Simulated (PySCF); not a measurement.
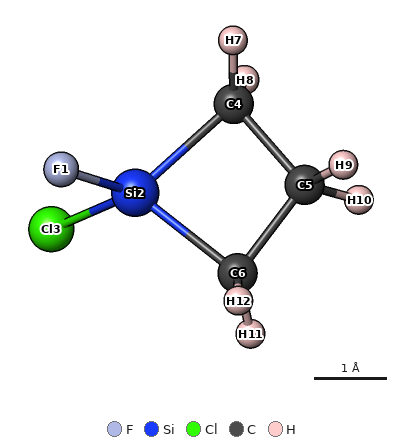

*The input geometry (ball-and-stick view, seen at a tilt; atoms are numbered from 1 in the order of the input).*

Bond lengths as drawn: Cl–Si 2.06 Å, C–C 1.56 Å, C–H 1.10 Å, C–Si 1.87 Å and F–Si 1.62 Å.

## Run report: C3H6ClFSi, excited-state calculation

The run: excited-state calculation of C3H6ClFSi, SMILES F[Si]1(Cl)CCC1. Method and program: TDDFT PBE0/def2-TZVP, vertical, gas phase, core orbitals frozen in the response (PySCF 2.14.0).

The geometry comes from this level: PBE0-D3(BJ)/def2-SVP.

### The program's output
```
coarse grid: 11312 points
cycle   1  E = -967.1083299629  dE =  5.681e-01  |g| = 6.456e-01  |ddm| = 2.768e+00
cycle   2  E = -967.0468285418  dE =  6.150e-02  |g| = 9.202e-01  |ddm| = 1.089e+00
cycle   3  E = -967.1858006661  dE = -1.390e-01  |g| = 9.488e-02  |ddm| = 6.293e-01
cycle   4  E = -967.1873363329  dE = -1.536e-03  |g| = 3.420e-02  |ddm| = 9.340e-02
cycle   5  E = -967.1875555625  dE = -2.192e-04  |g| = 7.715e-03  |ddm| = 2.689e-02
cycle   6  E = -967.1875696123  dE = -1.405e-05  |g| = 2.244e-03  |ddm| = 8.890e-03
cycle   7  E = -967.1875705776  dE = -9.654e-07  |g| = 5.720e-04  |ddm| = 1.972e-03
final grid: 101136 points
cycle   8  E = -967.1840769033  dE = -5.351e-05  |g| = 7.110e-03  |ddm| = 5.212e-02
cycle   9  E = -967.1840717188  dE =  5.184e-06  |g| = 8.269e-03  |ddm| = 1.199e-02
cycle  10  E = -967.1840880938  dE = -1.638e-05  |g| = 7.265e-04  |ddm| = 6.672e-03
cycle  11  E = -967.1840882021  dE = -1.082e-07  |g| = 2.034e-04  |ddm| = 7.765e-04
cycle  12  E = -967.1840882103  dE = -8.283e-09  |g| = 6.848e-05  |ddm| = 1.993e-04
cycle  13  E = -967.1840882112  dE = -8.765e-10  |g| = 1.939e-05  |ddm| = 5.579e-05
```

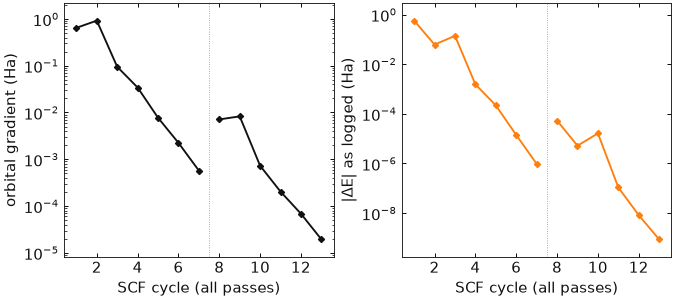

*Convergence of the self-consistent field: orbital gradient and size of the energy change against the SCF cycle. The dotted line marks the change from a coarse to the final integration grid.*

The first 7 cycles use a coarse grid, the final grid takes over at cycle 8, and the field converges after 13 cycles in all.

```
converged SCF energy = -967.1840882112

Static polarisability (au): isotropic 67.076, principal 58.782 62.500 79.947

Singlet excitations
state   eV       nm        f      main configurations
  1   7.4310    166.8   0.00300   H->L 0.98
  2   7.7946    159.1   0.01485   H-1->L 0.96
  3   7.9869    155.2   0.00066   H->L+1 0.81, H->L+2 0.17
  4   8.2486    150.3   0.08999   H->L+2 0.74, H->L+1 0.17
  5   8.3121    149.2   0.03121   H-1->L+1 0.84, H->L+3 0.14
  6   8.4999    145.9   0.02419   H->L+3 0.51, H-1->L+2 0.28, H-1->L+1 0.11
  7   8.6068    144.1   0.02046   H-1->L+3 0.85
  8   8.6528    143.3   0.04864   H-2->L 0.57, H-1->L+2 0.33
  9   8.7790    141.2   0.20943   H-1->L+2 0.24, H-2->L 0.24, H->L+3 0.21
 10   8.8603    139.9   0.00224   H-3->L 0.95

Triplet excitations (Tamm-Dancoff, eV): 6.8853 7.2444 7.4659 7.6085
```

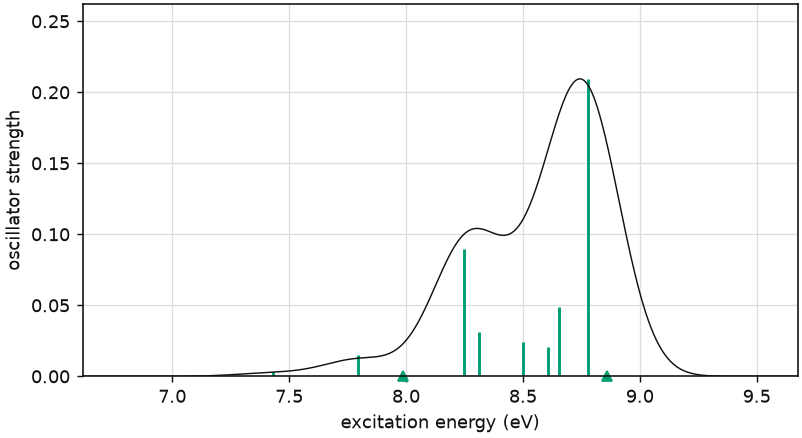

*Computed excitations as sticks (degenerate states added up, dark ones marked on the axis), with a Gaussian envelope of 0.35 eV full width at half maximum, scaled to the tallest.*

Of the 10 states the lowest lies at 7.43 eV (f = 0.003); the strongest line is at 8.78 eV, or 141 nm (f = 0.209).

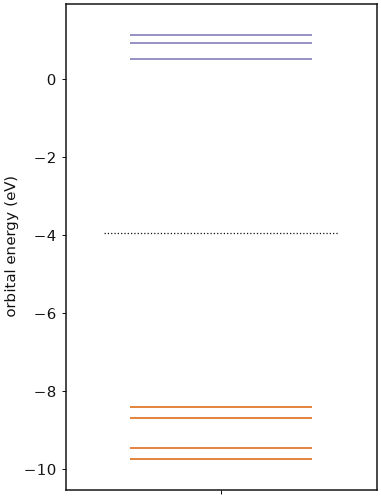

*Orbital energies near the frontier; the dotted line parts filled from empty levels, and levels within 0.02 eV of each other stand side by side.*

Highest filled −8.42 eV, lowest empty 0.52 eV, 8.94 eV apart.

The run was set up as follows.

### Input file
```
{"job": {"kind": "uv", "xc": "PBE0", "basis": "def2-TZVP"}, "charge": 0, "multiplicity": 1}
F      2.444693     0.140997     0.759685
Si     1.215562    -0.001464    -0.290665
Cl     2.079225    -0.162898    -2.154499
C     -0.115535    -1.224279     0.173169
C     -1.073520     0.003075     0.325683
C     -0.177064     1.220900    -0.075027
H      0.046498    -1.797312     1.097710
H     -0.413974    -1.926252    -0.618851
H     -1.442072     0.099233     1.357351
H     -1.953833    -0.085902    -0.327229
H     -0.507312     1.745580    -0.982890
H     -0.039223     1.965478     0.722762
```

The first line tells a small driver script what to run in PySCF; the rest is the geometry in Å.

Launch command:
```bash
OMP_NUM_THREADS=1 python <driver script> task.json out
```

### Results in brief

```json
{"quantity": "outcome", "value": "converged"}
{"quantity": "total energy", "value": "−967.184088 hartree"}
{"quantity": "HOMO", "value": "−8.42 eV"}
{"quantity": "LUMO", "value": "0.52 eV"}
{"quantity": "dipole moment", "value": "2.46 D"}
{"quantity": "mean polarisability", "value": "67.08 a.u."}
{"quantity": "lowest singlet excitation", "value": "7.43 eV"}
{"quantity": "hardware", "value": "1 CPU thread, shared host"}
{"quantity": "wall time", "value": "43 s"}
{"quantity": "peak memory", "value": "0.91 GiB"}
```

Hardware used: one thread of Arm Neoverse V1. The machine was shared with other jobs.
